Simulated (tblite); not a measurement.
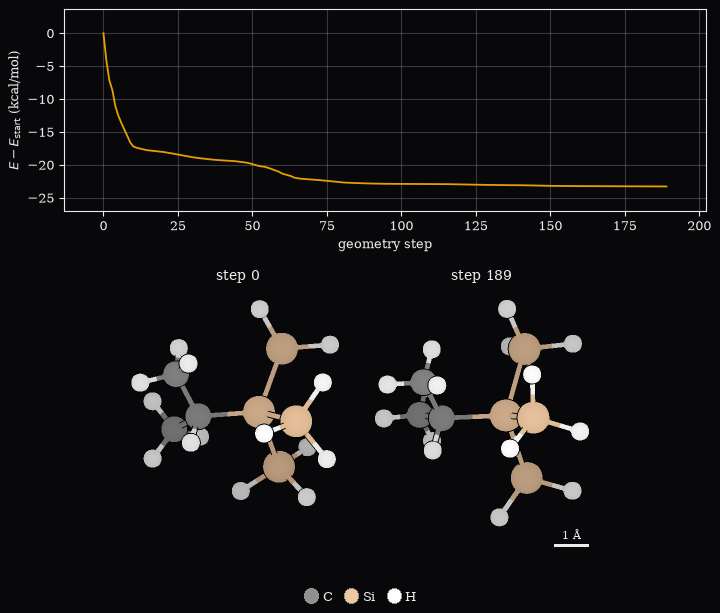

First and last geometry of a relaxation of C3H16Si4, with the history of the run. Style: ball-and-stick. Shown from a free direction.

Level of theory: GFN2-xTB geometry optimisation, gas phase in tblite 0.8.0. 

What do the curves and the structures tell?

It converged. The atom that moves furthest after the best rigid fit is an H atom (1.30 Å). By element the largest moves are H 1.30 Å, C 0.49 Å, Si 0.36 Å. Among the contacts that change: Si–Si 2.216 → 2.343 Å, Si–Si 2.246 → 2.344 Å, C–Si 1.844 → 1.941 Å, C–H 1.118 → 1.090 Å. Among the angles between lasting bonds that change: H–Si–H 114.1° → 105.7°, C–Si–Si 113.8° → 106.5°, H–Si–H 112.7° → 105.5°. Among other motions, groups turn about C–C by about 50°, Si–Si by about 40°, Si–Si by about 35°. The energy falls by 23.3 kcal/mol in 189 geometry steps. The run took 2 s on 1 thread of Arm Neoverse V2, with other jobs on the host.
